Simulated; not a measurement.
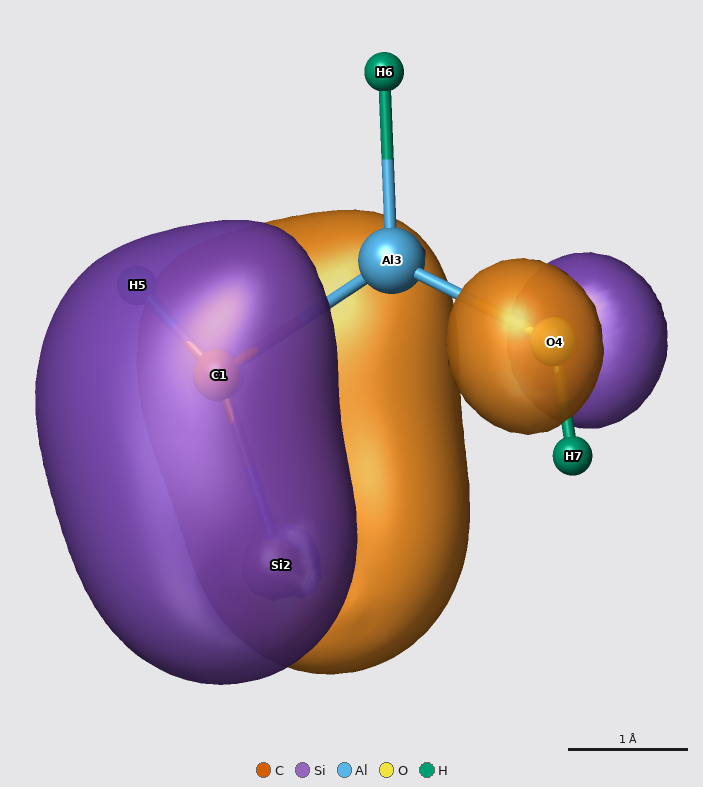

CH₃AlOSi. The HOMO at ±0.08 Å⁻³ᐟ² (orange and purple are the two phases), seen at a tilt.

Level of theory: RKS PBE/cc-pVDZ.

```xyz
7

C    -1.3153   -0.6346   -0.2352
Si   -1.3868    0.4602   -1.5381
Al    0.4726   -0.1448    0.5122
O     1.5855    1.0748   -0.0747
H    -1.7269   -1.4431    0.3910
H     0.9868   -0.9348    1.7987
H     1.3841    1.6223   -0.8539
```

### What is the character of this orbital?

By Hirshfeld shares it lies mainly on C1 (about 45 %), Si2 (about 35 %) and O4 (about 10 %); it changes sign across the molecular plane (π type); π-bonding across C1–Si2; π-antibonding (a node) across Al3–O4. Its energy is −6.06 eV.

Run time: the PBE/cc-pVDZ relaxation behind this (7 atoms in its input) needed 38 s on one thread of Intel Xeon 6975P-C (Granite Rapids), with a peak memory of 0.16 GiB. The host was shared, so the time is rough. The program was a development build.
